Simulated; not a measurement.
# CHOS+: an energy map over bond length S3–H4 and angle C2–S3–H4

Aim: map the energy of CHOS, SMILES O=[C+]S, charge +1 over two coordinates, and find its wells, ridges and stiffness.

Program: an electronic-structure code. Level of theory: RKS B3LYP-D4/def2-TZVP. These are calculated values, not measurements.

## 1. Starting geometry

SMILES `O=[C+]S`, 4 atoms, charge 1, spin multiplicity 1.

Atoms are counted from 1 here; the program's logs count them from 0.

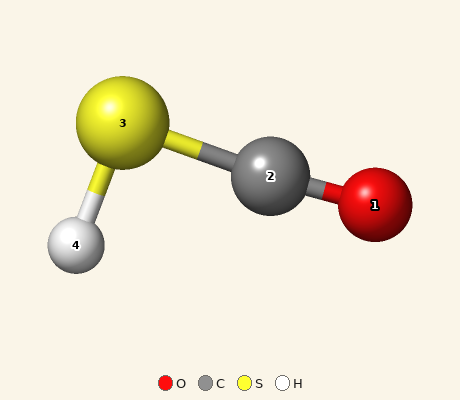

Start geometry, drawn with oxygen red, carbon grey, sulfur yellow, hydrogen white; atoms are numbered from 1 in the order of the file.

Coordinates:

```
O     0.1339   -0.3843    1.6889
C     0.1945   -0.2377    0.5582
S     0.3888   -0.1013   -1.0804
H    -0.7172    0.7234   -1.1668
```

## 2. Relaxing the molecule

Contents of input.yaml:

```yaml
crystal:
  periodic: [false, false, false]
  atoms:
    - { symbol: O, position_ang: [0.133931, -0.384291, 1.688894] }
    - { symbol: C, position_ang: [0.194453, -0.237739, 0.558233] }
    - { symbol: S, position_ang: [0.388805, -0.101336, -1.080358] }
    - { symbol: H, position_ang: [-0.717199, 0.723366, -1.166769] }
total_charge: 1
basis:
  gaussian: { orbitals: def2-TZVP }
hamiltonian:
  xc: { name: B3LYP }
  dispersion: d4
output:
  forces: true
relax:
  f_tol: 0.003
  max_steps: 120
```

Run with:

```bash
$ dft run input.yaml --threads 1 --pin off --max-ram 2560MiB --backend cpu --events-out ev --progress --plain --runs-dir out
```

Standard output:

```text
Warning: RAYON_NUM_THREADS=1 ignored (pool sized by the plan → 1); use --threads N
The last accepted step is kept in <dir> (removed where the run ends without a failure and the disk answers)
Engine: dft, x86_64-unknown-linux-gnu
Functional definition: B3LYP
  parameter a0 = 0.2
  parameter ax = 0.72
  parameter ac = 0.81
  exchange = (1 - a0 - ax)*slater_x + ax*b88_x + a0*exact_x
  correlation = (1 - ac)*vwn_rpa_c + ac*lyp_c
646 factors; their error is unknown
mean field evaluation 1: about -13914.3994 eV, gradient 8.5e1 eV
mean field evaluation 2: about -13742.8390 eV, gradient 2.3e2 eV
mean field evaluation 4: about -13926.0896 eV, gradient 3.4e1 eV
mean field evaluation 8: about -13928.4211 eV, gradient 2.2e-1 eV
mean field evaluation 16: about -13928.4481 eV, gradient 2.6e-5 eV
mean field -13928.44806563 eV, -511.8610253709 hartree, gradient 2.6e-5 eV, S^2 0.000000; 0 other end points of the search recorded, 0 dependent functions left out
the calculation of the forces begins
reference -13928.44824554 eV, -511.8610319822 hartree; 15, 15 occupied and 90, 90 virtual orbitals, 646 factors
relax step   1: F+E_penalty+E_count = -13928.52817265 eV  Δ(F+E_penalty+E_count) = +0.000e0 eV  max|allowed force component| = 2.243e0 eV/Å  Δτ_max = 0.0000 Å  (28 SCF iters, accepted)
these checks for a lower state are left out or cut short: starts, cluster_reference, orbital_swaps, neighbouring_geometries, increment
646 factors; their error is unknown
mean field -13928.47399476 eV, -511.8619782486 hartree, gradient 1.1e-5 eV, S^2 0.000000; 0 other end points of the search recorded, 0 dependent functions left out
the calculation of the forces begins
reference -13928.47417392 eV, -511.8619848327 hartree; 15, 15 occupied and 90, 90 virtual orbitals, 646 factors
relax step   2: F+E_penalty+E_count = -13928.55433755 eV  Δ(F+E_penalty+E_count) = -2.616e-2 eV  max|allowed force component| = 1.674e-1 eV/Å  Δτ_max = 0.0169 Å  (32 SCF iters, accepted)
these checks for a lower state are left out or cut short: starts, cluster_reference, orbital_swaps, neighbouring_geometries, increment
646 factors; their error is unknown
mean field -13928.47478532 eV, -511.8620073013 hartree, gradient 1.1e-5 eV, S^2 0.000000; 0 other end points of the search recorded, 0 dependent functions left out
the calculation of the forces begins
reference -13928.47496440 eV, -511.8620138822 hartree; 15, 15 occupied and 90, 90 virtual orbitals, 646 factors
relax step   3: F+E_penalty+E_count = -13928.55514974 eV  Δ(F+E_penalty+E_count) = -8.122e-4 eV  max|allowed force component| = 3.196e-2 eV/Å  Δτ_max = 0.0044 Å  (33 SCF iters, accepted)
these checks for a lower state are left out or cut short: starts, cluster_reference, orbital_swaps, neighbouring_geometries, increment
646 factors; their error is unknown
mean field evaluation 32: about -13928.4479 eV, gradient 2.1e-1 eV
mean field -13928.47482563 eV, -511.8620087825 hartree, gradient 1.1e-5 eV, S^2 0.000000; 0 other end points of the search recorded, 0 dependent functions left out
the calculation of the forces begins
reference -13928.47500469 eV, -511.8620153629 hartree; 15, 15 occupied and 90, 90 virtual orbitals, 646 factors
relax step   4: F+E_penalty+E_count = -13928.55519257 eV  Δ(F+E_penalty+E_count) = -4.283e-5 eV  max|allowed force component| = 2.345e-2 eV/Å  Δτ_max = 0.0008 Å  (33 SCF iters, accepted)
these checks for a lower state are left out or cut short: starts, cluster_reference, orbital_swaps, neighbouring_geometries, increment
646 factors; their error is unknown
mean field -13928.47485457 eV, -511.8620098460 hartree, gradient 1.1e-5 eV, S^2 0.000000; 0 other end points of the search recorded, 0 dependent functions left out
the calculation of the forces begins
reference -13928.47503361 eV, -511.8620164257 hartree; 15, 15 occupied and 90, 90 virtual orbitals, 646 factors
relax step   5: F+E_penalty+E_count = -13928.55522556 eV  Δ(F+E_penalty+E_count) = -3.299e-5 eV  max|allowed force component| = 1.288e-2 eV/Å  Δτ_max = 0.0011 Å  (33 SCF iters, accepted)
these checks for a lower state are left out or cut short: starts, cluster_reference, orbital_swaps, neighbouring_geometries, increment
646 factors; their error is unknown
mean field -13928.47487911 eV, -511.8620107479 hartree, gradient 1.1e-5 eV, S^2 0.000000; 0 other end points of the search recorded, 0 dependent functions left out
the calculation of the forces begins
reference -13928.47505813 eV, -511.8620173267 hartree; 15, 15 occupied and 90, 90 virtual orbitals, 646 factors
relax step   6: F+E_penalty+E_count = -13928.55525410 eV  Δ(F+E_penalty+E_count) = -2.854e-5 eV  max|allowed force component| = 7.811e-4 eV/Å  Δτ_max = 0.0020 Å  (33 SCF iters, accepted)
646 factors; their error is unknown
mean field evaluation 64: about -13928.4491 eV, gradient 2.8e-2 eV
mean field -13928.47487911 eV, -511.8620107479 hartree, gradient 2.8e-5 eV, S^2 0.000000; 1 other end points of the search recorded, 0 dependent functions left out
the calculation of the forces begins
reference -13928.47505813 eV, -511.8620173267 hartree; 15, 15 occupied and 90, 90 virtual orbitals, 646 factors
Total energy: -13928.55543312 eV, -511.8649710532 hartree
Atom 0 at     0.129544    -0.378297     1.670421 Å, force    -0.000087     0.000020     0.000500 eV/Å
Atom 1 at     0.195466    -0.237973     0.558717 Å, force    -0.000075     0.000119    -0.000781 eV/Å
Atom 2 at     0.383274    -0.098115    -1.076644 Å, force     0.000099    -0.000035    -0.000072 eV/Å
Atom 3 at    -0.708293     0.714384    -1.152495 Å, force     0.000063    -0.000104     0.000353 eV/Å
Dipole moment:    -0.160392     0.179723    -0.366779 e Å
```

Wall time 10 s (1 thread of Intel Xeon 6975P-C (Granite Rapids), shared host); peak memory 0.19 GiB.

Step by step:

```tsv
step	energy from step 1 (eV)	largest force component (eV/Å)
1	0.0000	2.2432
2	-0.0262	0.1674
3	-0.0270	0.0320
4	-0.0270	0.0234
5	-0.0271	0.0129
6	-0.0271	0.0008
```

Close pairs (by a distance rule), those that changed most:

```tsv
bond	before (Å)	after (Å)	change (Å)
S3–H4	1.382	1.363	-0.019
O1–C2	1.142	1.122	-0.019
C2–S3	1.656	1.652	-0.004
```

## 3. The grid

- bond length S3–H4: 15 values from 1.145 to 1.772 Å
- angle C2–S3–H4: 15 values from 45.8 to 135.8 °

Nothing else is relaxed (all other coordinates rigid). Energies count from the relaxed molecule at the same level.

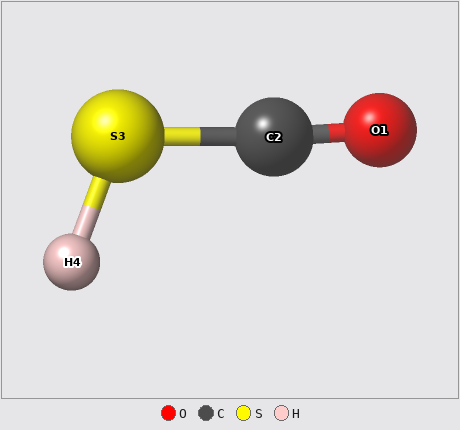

The geometry at bond length S3–H4 = 1.413 Å, angle C2–S3–H4 = 110.1°.

Below, 3 of the grid's runs; all are launched alike.

## 4. The run at bond length S3–H4 = 1.413 Å, angle C2–S3–H4 = 110.1°

Contents of input.yaml:

```yaml
crystal:
  periodic: [false, false, false]
  atoms:
    - { symbol: O, position_ang: [0.880833, -0.90472, 1.529324] }
    - { symbol: C, position_ang: [0.643572, -0.554512, 0.489621] }
    - { symbol: S, position_ang: [0.383274, -0.098115, -1.076644] }
    - { symbol: H, position_ang: [-0.74844, 0.744268, -1.155284] }
total_charge: 1
basis:
  gaussian: { orbitals: def2-TZVP }
hamiltonian:
  xc: { name: B3LYP }
  dispersion: d4
output:
  forces: true
```

Run with:

```bash
$ dft run input.yaml --threads 1 --pin off --max-ram 2560MiB --backend cpu --events-out ev --progress --plain --runs-dir out
```

Standard output:

```text
Warning: RAYON_NUM_THREADS=1 ignored (pool sized by the plan → 1); use --threads N
[... 7 set-up lines as earlier in the session ...]
646 factors; their error is unknown
mean field evaluation 1: about -13913.5326 eV, gradient 8.6e1 eV
mean field evaluation 2: about -13757.2382 eV, gradient 2.4e2 eV
mean field evaluation 4: about -13926.1477 eV, gradient 3.3e1 eV
mean field evaluation 8: about -13928.1395 eV, gradient 8.3e-2 eV
mean field evaluation 16: about -13928.1668 eV, gradient 2.1e-5 eV
mean field -13928.16675072 eV, -511.8506872385 hartree, gradient 2.1e-5 eV, S^2 0.000000; 0 other end points of the search recorded, 0 dependent functions left out
the calculation of the forces begins
reference -13928.16693218 eV, -511.8506939068 hartree; 15, 15 occupied and 90, 90 virtual orbitals, 646 factors
Total energy: -13928.24605912 eV, -511.8536017684 hartree
Atom 0 at     0.880833    -0.904720     1.529324 Å, force     0.220426    -0.162079     0.003814 eV/Å
Atom 1 at     0.643572    -0.554512     0.489621 Å, force    -1.180235     0.871327    -0.040149 eV/Å
Atom 2 at     0.383274    -0.098115    -1.076644 Å, force     0.302762    -0.030470    -1.127611 eV/Å
Atom 3 at    -0.748440     0.744268    -1.155284 Å, force     0.657047    -0.678778     1.163946 eV/Å
Dipole moment:    -0.309083     0.278164    -0.304979 e Å
```

Wall time 1.2 s (1 thread of Intel Xeon 6975P-C (Granite Rapids), shared host); peak memory 0.18 GiB.

Energy on the map's scale: 0.31 eV.

## 5. Point bond length S3–H4 = 1.369 Å, angle C2–S3–H4 = 90.8°

Contents of input.yaml:

```yaml
crystal:
  periodic: [false, false, false]
  atoms:
    - { symbol: O, position_ang: [0.128316, -0.377394, 1.670399] }
    - { symbol: C, position_ang: [0.194737, -0.237433, 0.55868] }
    - { symbol: S, position_ang: [0.383274, -0.098115, -1.076644] }
    - { symbol: H, position_ang: [-0.713199, 0.718036, -1.152836] }
total_charge: 1
basis:
  gaussian: { orbitals: def2-TZVP }
hamiltonian:
  xc: { name: B3LYP }
  dispersion: d4
output:
  forces: true
```

Run with:

```bash
$ dft run input.yaml --threads 1 --pin off --max-ram 2560MiB --backend cpu --events-out ev --progress --plain --runs-dir out
```

Standard output:

```text
Warning: RAYON_NUM_THREADS=1 ignored (pool sized by the plan → 1); use --threads N
[... 7 set-up lines as earlier in the session ...]
646 factors; their error is unknown
mean field evaluation 1: about -13914.5871 eV, gradient 8.5e1 eV
mean field evaluation 2: about -13753.2340 eV, gradient 2.3e2 eV
mean field evaluation 4: about -13926.3663 eV, gradient 3.3e1 eV
mean field evaluation 8: about -13928.4475 eV, gradient 1.8e-1 eV
mean field evaluation 16: about -13928.4745 eV, gradient 1.5e-4 eV
mean field -13928.47445456 eV, -511.8619951460 hartree, gradient 2.2e-5 eV, S^2 0.000000; 0 other end points of the search recorded, 0 dependent functions left out
the calculation of the forces begins
reference -13928.47463361 eV, -511.8620017261 hartree; 15, 15 occupied and 90, 90 virtual orbitals, 646 factors
Total energy: -13928.55499997 eV, -511.8649551353 hartree
Atom 0 at     0.128316    -0.377394     1.670399 Å, force    -0.000854    -0.000089     0.004453 eV/Å
Atom 1 at     0.194737    -0.237433     0.558680 Å, force     0.001435     0.000192    -0.007737 eV/Å
Atom 2 at     0.383274    -0.098115    -1.076644 Å, force    -0.113160     0.083741    -0.004831 eV/Å
Atom 3 at    -0.713199     0.718036    -1.152836 Å, force     0.112578    -0.083844     0.008116 eV/Å
Dipole moment:    -0.161485     0.180670    -0.367639 e Å
```

Run time: 1.2 s. Hardware: 1 thread of Intel Xeon 6975P-C (Granite Rapids), shared host; peak memory 0.18 GiB.

That is 0.0004 eV from the zero.

## 6. Grid point bond length S3–H4 = 1.593 Å, angle C2–S3–H4 = 65.1°

Contents of input.yaml:

```yaml
crystal:
  periodic: [false, false, false]
  atoms:
    - { symbol: O, position_ang: [-0.815022, 0.362715, 1.381195] }
    - { symbol: C, position_ang: [-0.361614, 0.202654, 0.366935] }
    - { symbol: S, position_ang: [0.383274, -0.098115, -1.076644] }
    - { symbol: H, position_ang: [-0.892608, 0.851578, -1.165302] }
total_charge: 1
basis:
  gaussian: { orbitals: def2-TZVP }
hamiltonian:
  xc: { name: B3LYP }
  dispersion: d4
output:
  forces: true
```

Run with:

```bash
$ dft run input.yaml --threads 1 --pin off --max-ram 2560MiB --backend cpu --events-out ev --progress --plain --runs-dir out
```

Standard output:

```text
Warning: RAYON_NUM_THREADS=1 ignored (pool sized by the plan → 1); use --threads N
[... 7 set-up lines as earlier in the session ...]
646 factors; their error is unknown
mean field evaluation 1: about -13909.7306 eV, gradient 9.5e1 eV
mean field evaluation 2: about -13693.0283 eV, gradient 2.5e2 eV
mean field evaluation 4: about -13924.1781 eV, gradient 4.3e1 eV
mean field evaluation 8: about -13927.5734 eV, gradient 2.4e-1 eV
mean field evaluation 16: about -13927.6009 eV, gradient 2.5e-5 eV
mean field -13927.60088395 eV, -511.8298920183 hartree, gradient 2.5e-5 eV, S^2 0.000000; 0 other end points of the search recorded, 0 dependent functions left out
the calculation of the forces begins
reference -13927.60106468 eV, -511.8298986599 hartree; 15, 15 occupied and 90, 90 virtual orbitals, 646 factors
Total energy: -13927.68294792 eV, -511.8329078134 hartree
Atom 0 at    -0.815022     0.362715     1.381195 Å, force    -0.420505     0.234486     0.433800 eV/Å
Atom 1 at    -0.361614     0.202654     0.366935 Å, force     1.389801    -1.059924     0.246111 eV/Å
Atom 2 at     0.383274    -0.098115    -1.076644 Å, force    -3.044206     2.147045     0.489432 eV/Å
Atom 3 at    -0.892608     0.851578    -1.165302 Å, force     2.074910    -1.321606    -1.169342 eV/Å
Dipole moment:     0.000126     0.074068    -0.437115 e Å
```

It took 0.99 s on 1 thread of Intel Xeon 6975P-C (Granite Rapids), shared host; peak memory 0.18 GiB.

Energy on the map's scale: 0.87 eV.

## 7. Energy over the grid

225 points were computed. Energies in eV, from the relaxed molecule at the same level:

```tsv
angle C2–S3–H4 (°) ↓, bond length S3–H4 (Å) →	1.145	1.190	1.234	1.279	1.324	1.369	1.413	1.458	1.503	1.548	1.593	1.637	1.682	1.727	1.772
135.8	2.24	1.88	1.64	1.48	1.39	1.35	1.36	1.41	1.48	1.57	1.67	1.79	1.91	2.03	2.16
129.4	1.90	1.55	1.30	1.15	1.06	1.03	1.05	1.09	1.17	1.27	1.38	1.49	1.62	1.76	1.89
123.0	1.60	1.24	1.00	0.85	0.77	0.74	0.76	0.81	0.89	1.00	1.11	1.24	1.37	1.51	1.65
116.5	1.33	0.98	0.74	0.59	0.51	0.49	0.51	0.57	0.65	0.76	0.88	1.01	1.15	1.30	1.45
110.1	1.12	0.76	0.53	0.38	0.30	0.28	0.31	0.37	0.46	0.57	0.70	0.83	0.98	1.13	1.28
103.7	0.96	0.60	0.37	0.22	0.15	0.13	0.16	0.22	0.31	0.43	0.56	0.69	0.84	0.99	1.15
97.3	0.86	0.51	0.27	0.13	0.05	0.03	0.06	0.13	0.22	0.33	0.46	0.60	0.75	0.91	1.07
90.8	0.83	0.48	0.25	0.10	0.02	0.00	0.03	0.09	0.18	0.29	0.42	0.56	0.71	0.87	1.03
84.4	0.89	0.53	0.29	0.14	0.06	0.04	0.06	0.12	0.21	0.32	0.44	0.58	0.73	0.88	1.03
78.0	1.02	0.66	0.42	0.26	0.17	0.14	0.16	0.21	0.30	0.40	0.52	0.65	0.79	0.94	1.09
71.5	1.26	0.89	0.64	0.47	0.37	0.34	0.34	0.39	0.46	0.56	0.67	0.79	0.92	1.06	1.21
65.1	1.59	1.21	0.95	0.77	0.66	0.61	0.60	0.63	0.69	0.77	0.87	0.98	1.11	1.24	1.37
58.7	2.03	1.63	1.35	1.16	1.03	0.96	0.93	0.95	0.99	1.05	1.13	1.23	1.34	1.45	1.57
52.3	2.58	2.17	1.87	1.65	1.50	1.40	1.35	1.33	1.35	1.39	1.44	1.52	1.60	1.70	1.80
45.8	3.30	2.87	2.54	2.30	2.11	1.99	1.90	1.85	1.82	1.82	1.84	1.88	1.93	2.00	2.07
```

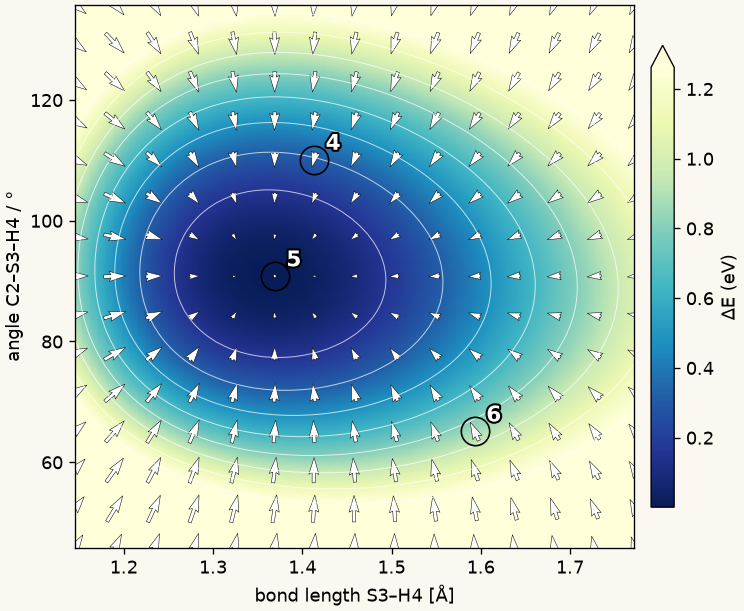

The map; numbers mark the steps of this session that print a point's run. The picture shows a smooth colour map, arrows along the force (downhill), longer where it is stronger, one colour for all values above the top of the scale. Between grid points the surface is interpolated.

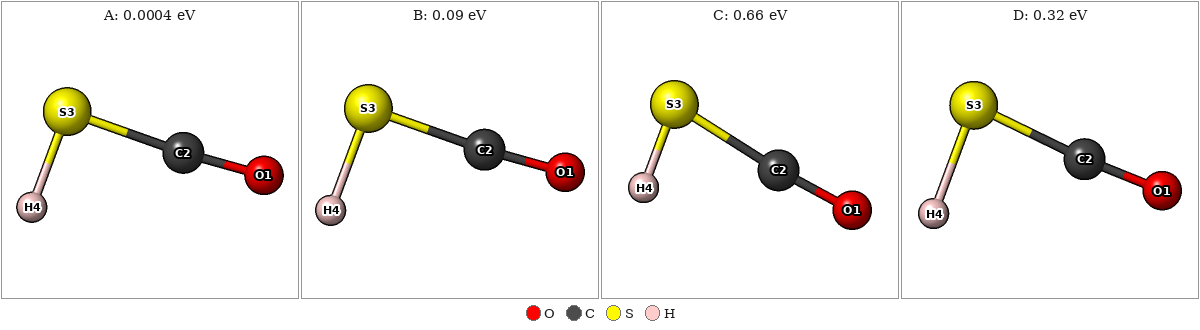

Structures on the grid, at one scale: A at bond length S3–H4 = 1.369 Å, angle C2–S3–H4 = 90.8°; B at bond length S3–H4 = 1.458 Å, angle C2–S3–H4 = 90.8°; C at bond length S3–H4 = 1.190 Å, angle C2–S3–H4 = 78.0°; D at bond length S3–H4 = 1.548 Å, angle C2–S3–H4 = 84.4°.

The largest force on an atom (eV/Å) at each point:

```tsv
angle C2–S3–H4 (°) ↓, bond length S3–H4 (Å) →	1.145	1.190	1.234	1.279	1.324	1.369	1.413	1.458	1.503	1.548	1.593	1.637	1.682	1.727	1.772
135.8	12.5	9.8	7.7	6.0	4.8	3.9	3.3	3.0	3.0	3.0	3.0	3.1	3.2	3.2	3.2
129.4	12.1	9.4	7.2	5.6	4.3	3.4	2.8	2.7	2.6	2.8	3.0	3.2	3.2	3.3	3.3
123.0	11.7	8.9	6.7	5.0	3.8	2.8	2.3	2.3	2.6	2.8	3.1	3.2	3.3	3.3	3.3
116.5	11.2	8.4	6.2	4.5	3.2	2.2	1.9	2.1	2.5	2.8	3.1	3.2	3.4	3.4	3.4
110.1	10.7	7.9	5.7	3.9	2.6	1.6	1.5	2.0	2.5	2.8	3.1	3.3	3.4	3.5	3.5
103.7	10.2	7.4	5.2	3.4	2.0	1.0	1.3	1.9	2.4	2.8	3.1	3.3	3.4	3.5	3.5
97.3	9.7	6.9	4.7	2.9	1.5	0.5	1.1	1.8	2.3	2.8	3.1	3.3	3.4	3.5	3.5
90.8	9.3	6.5	4.3	2.5	1.0	0.1	1.0	1.7	2.3	2.7	3.0	3.3	3.4	3.5	3.5
84.4	9.4	6.6	4.4	2.6	1.2	0.6	1.4	2.1	2.6	3.0	3.3	3.5	3.7	3.7	3.8
78.0	9.6	6.8	4.6	2.9	1.6	1.1	1.7	2.4	2.9	3.3	3.6	3.8	3.9	4.0	4.0
71.5	9.9	7.2	5.0	3.4	2.2	1.7	2.0	2.6	3.1	3.5	3.7	3.9	4.1	4.1	4.1
65.1	10.3	7.7	5.6	4.0	2.8	2.3	2.2	2.7	3.1	3.5	3.8	3.9	4.1	4.1	4.1
58.7	10.9	8.3	6.3	4.7	3.5	2.9	2.7	2.5	3.0	3.3	3.6	3.7	3.9	3.9	3.9
52.3	11.7	9.1	7.2	5.6	4.5	3.6	3.3	3.1	2.9	2.9	3.1	3.3	3.4	3.5	3.6
45.8	12.6	10.3	8.5	7.1	6.0	5.1	4.4	3.9	3.7	3.5	3.3	3.2	3.1	3.1	3.1
```

## 8. What came out

| quantity | value |
| --- | --- |
| lowest point | bond length S3–H4 = 1.369 Å, angle C2–S3–H4 = 90.8°, 0.0004 eV |
| highest computed point | bond length S3–H4 = 1.145 Å, angle C2–S3–H4 = 45.8°, 3.30 eV above the lowest |
| largest force on an atom (eV/Å) | 0.1 at bond length S3–H4 = 1.369 Å, angle C2–S3–H4 = 90.8° to 12.6 at bond length S3–H4 = 1.145 Å, angle C2–S3–H4 = 45.8°; 0.1 at the lowest point |
| time for the whole task | 4.6 min on 1 thread, shared host |

**Reading.** The lowest computed point is at bond length S3–H4 = 1.369 Å, angle C2–S3–H4 = 90.8°, 0.0004 eV from the relaxed molecule at the same level. The grid is coarse, so the lowest point of the scanned range may lie between grid points; coordinates that were held can hide deeper minima. No other kind of well shows on this grid. The highest computed point, bond length S3–H4 = 1.145 Å, angle C2–S3–H4 = 45.8°, lies 3.30 eV above the lowest. Round the minimum the two coordinates are nearly uncoupled.
